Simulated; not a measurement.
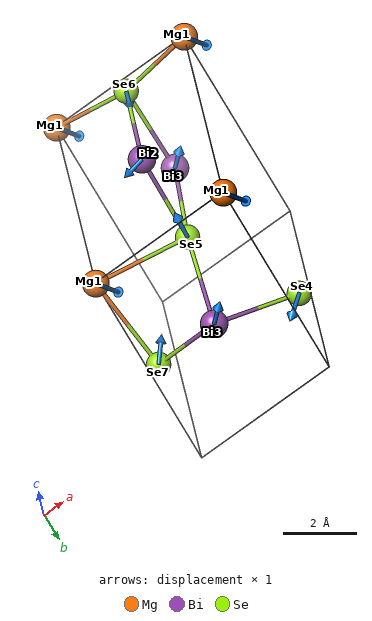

This is a relaxation of crystalline MgBi2Se4 (built on the SrAl2Te4-97 type type). The starting structure is drawn; blue arrows show the displacements (the part carried along by the change of the cell is left out), at their true length.

The picture is a ball-and-stick view of the cell of the calculation, reduced to other axes, seen from a free direction. Lengths and directions refer to the drawn axes.

Case: shaken.

These are results of DFT, PBEsol, plane waves, PAW, not measurements.

The input:
```yaml
crystal:
  lattice:
    - [-3.658415988, 3.592955269, 3.5137253871]
    - [3.6213059865, -3.5741040492, 3.4570771061]
    - [3.6573134789, 3.5730015401, -3.4946427229]
  atoms:
    - { symbol: Mg, position: [-0.0080575237, -0.0099902661, -0.0037567811] }
    - { symbol: Bi, position: [-0.0141464612, 0.4957855967, 0.495882344] }
    - { symbol: Bi, position: [0.4945951945, 0.0062307995, 0.4998392271] }
    - { symbol: Se, position: [0.0317050404, 0.9691603155, 0.5045332352] }
    - { symbol: Se, position: [0.5348832424, 0.0314868447, 0.0607641937] }
    - { symbol: Se, position: [0.9632133754, 0.4726508257, 0.9356655758] }
    - { symbol: Se, position: [0.4769241839, 0.5446480947, 0.5015151985] }
kpoints:
  mp_grid: { grid: [4, 4, 4] }
hamiltonian:
  xc: pbesol
scf:
  occupations: { method: fermi_dirac, width: 0.05 }
relax:
  f_tol: 0.01
  cell: {}
  max_steps: 120
```

Command:
```bash
dft run input.yaml --threads 4 --pin off --max-ram 4608MiB --backend cpu --events-out ev --progress --plain --runs-dir out
```

> What happened in the run?

The atom that moves furthest relative to the cell is Mg1 (1.66 Å along [0 1 1]). By element the largest moves are Mg 1.66 Å, Se 1.06 Å, Bi 0.78 Å. The volume changes by +23.7 %, with a 6.151 → 5.635 Å (−8.4 %), b 6.172 → 8.329 Å (+35.0 %), c 6.193 → 5.943 Å (−4.0 %), α 111.4° → 114.5°, β 107.7° → 99.1°, γ 108.9° → 109.3°. Some distances before and after: Mg1–Se7 3.198 → 5.973 Å, Mg1–Se5 3.167 → 5.893 Å, Bi3–Se6 3.363 → 5.637 Å, Bi2–Se5 3.401 → 5.637 Å. Near contacts open, among them: Mg1–Se4 (3.10 → 4.93 Å). Among the angles between lasting bonds that change: Mg1–Se4–Bi3 73.3° → 151.5°, Se5–Mg1–Se6 113.1° → 179.9°, Se4–Mg1–Se7 114.3° → 179.9°. The space group (tolerance 0.01 Å) goes from P1 (No. 1) to P-1 (No. 2). Over 42 accepted moves (52 points after the start) the energy falls by 1.536 eV per cell of the calculation. The largest force component goes from 0.33 to 0.0062 eV/Å. Pressure: 1.73 GPa at the start and 0.01 GPa at the end. The line search rejected the trial steps at points 12, 27, 28, 31, 35, 38, 50 of the run, counted from 0. The SCF was repeated 3 times at an unchanged geometry on a basis and grid sized afresh for the cell, which shifted the energy by 40.0 meV per cell of the calculation at most.

Timing: the PBEsol relaxation behind this (7 atoms in its input) took 8.4 min of wall time on 4 threads of Arm Neoverse V2, with a peak memory of 0.57 GiB. The host was shared with other jobs. The program was a development build.
